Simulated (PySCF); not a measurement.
# Au(C2H4)Cl (C$_{2}$H$_{4}$AuCl): electronic structure

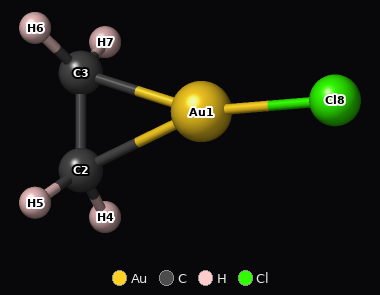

The molecule, with its atoms numbered as below. No frequency check shows the geometry to be a minimum.

Coordinates in Å:

```
Au1      0.0447   -0.0001   -0.0001
C2       2.0516   -0.6880    0.0003
C3       2.0516    0.6881    0.0003
H4       2.2317   -1.2374    0.9113
H5       2.2324   -1.2364   -0.9107
H6       2.2318    1.2375   -0.9107
H7       2.2311    1.2384    0.9113
Cl8     -2.1812    0.0001    0.0002
```

## 1. Bonding charge

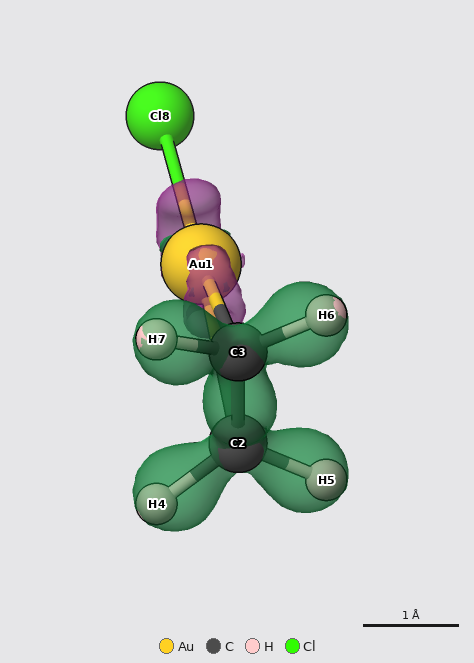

Deformation density (molecule less spherical, spin-averaged free atoms at the same positions), surfaces at ±0.2 e/Å³; green: gain, purple: loss.

Method: B3LYP/def2-SVPD; geometry: GFN2-xTB; program: PySCF. Core potentials replace the inner electrons of Au; spin–orbit coupling isn't included. This is a single-reference result, which may miss multireference character in this system.

**Describe the bonding that the map shows.**

C2–H5, C3–H6, C2–H4 and C3–H7: +0.74 e/Å³ at the bond critical point (bond length 1.08 Å). C2–C3: +0.64 e/Å³ at the bond critical point (bond length 1.38 Å). Au1–C2 and Au1–C3: 0.01 e/Å³ at the bond critical point (bond length 2.12 Å); up to 0.6 Å beside the axis the gain reaches +0.16 e/Å³. Au1–Cl8: 0.00 e/Å³ at the bond critical point (bond length 2.23 Å). In all, 1.8 electrons gather in the regions of gain relative to the promolecule. A small or negative value marks a very polar bond, one between electron-rich atoms, whose free-atom densities already overlap strongly, a long bond to a heavier atom, or a closed-shell contact such as a hydrogen bond.

**Where do the Hirshfeld charges lie?**

The highest Hirshfeld charge is on Au1 (+0.26 e), the lowest on Cl8 (−0.34 e).

## 2. Local ionisation energy

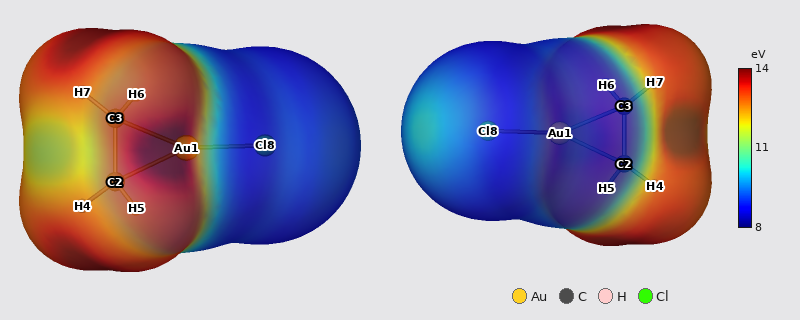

Average local ionisation energy on the surface of electron density 0.001 a.u. (back view left, front view right).

**Locate the minima of the map.**

The lowest value is 8.5 eV, 2.1 Å from Cl8. Further minima include 8.7 eV, over Au1, off the plane of its three bonds (2.3 Å), and at like points elsewhere; 11.3 eV, off the C2–C3 bond (2.1 Å from its atoms). For comparison, the highest occupied orbital lies at −7.4 eV.

## 3. Excited states

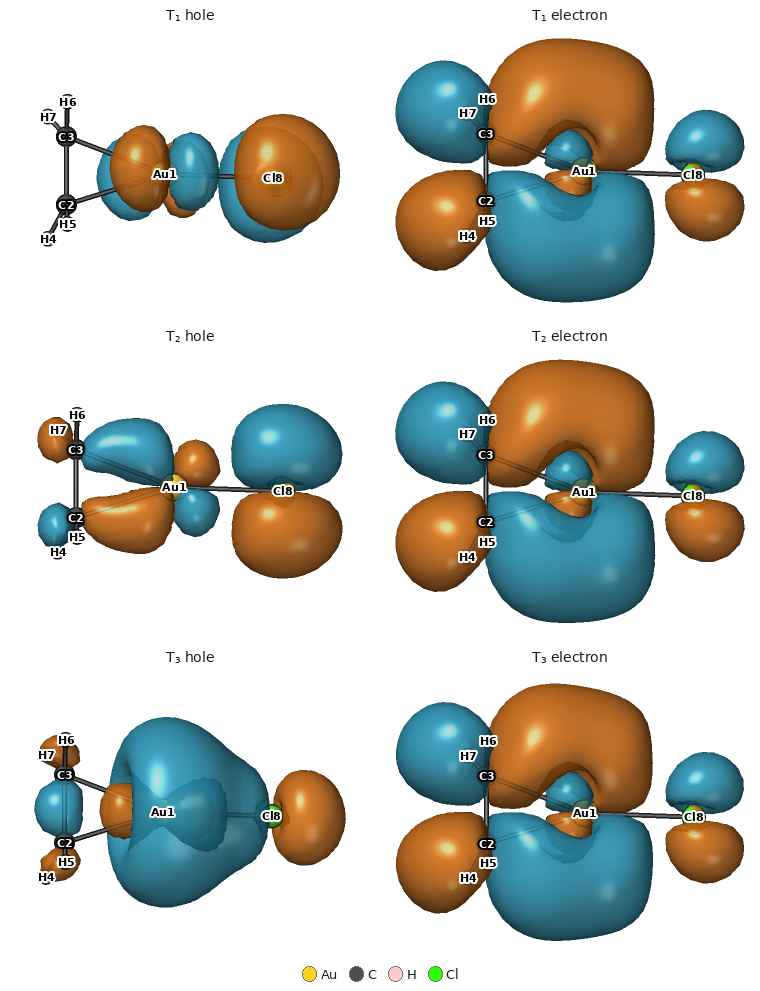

Leading natural transition orbitals (TDA triplet states).

PySCF calculation, CAM-B3LYP/def2-SVP, gas phase; geometry: GFN2-xTB. Core potentials replace the inner electrons of Au; spin–orbit coupling isn't included. This is a single-reference result, which may miss multireference character in this system. Without diffuse functions Rydberg states are missing, so the states' numbers hold for this basis only.

**Give the energy and character of each state.**

By state:
- T₁: 4.66 eV (266 nm), spin-forbidden from the singlet ground state, mixed metal–ligand; the leading pair carries 100 %; hole on Cl8 (58 %) and Au1 (38 %), electron on Au1 (38 %), C2 and C3 (20 % each) and Cl8 (8 %); their centroids lie 2.1 Å apart.
- T₂: 4.81 eV (258 nm), spin-forbidden from the singlet ground state, mixed metal–ligand; the leading pair carries 99 %; hole on Cl8 (63 %) and Au1 (27 %), electron on Au1 (38 %), C2 and C3 (20 % each) and Cl8 (8 %); their centroids lie 2.1 Å apart; T₃ lies within 0.1 eV of it.
- T₃: 4.89 eV (253 nm), spin-forbidden from the singlet ground state, mixed metal–ligand; the leading pair carries 100 %; hole on Au1 (78 %) and Cl8 (16 %), electron on Au1 (37 %), C2 and C3 (21 % each) and Cl8 (7 %); their centroids lie 1.2 Å apart; T₂ lies within 0.1 eV of it.

The PySCF runs shown took 20 s and 2.3 min on 1 thread of Arm Neoverse V1, on a shared host.
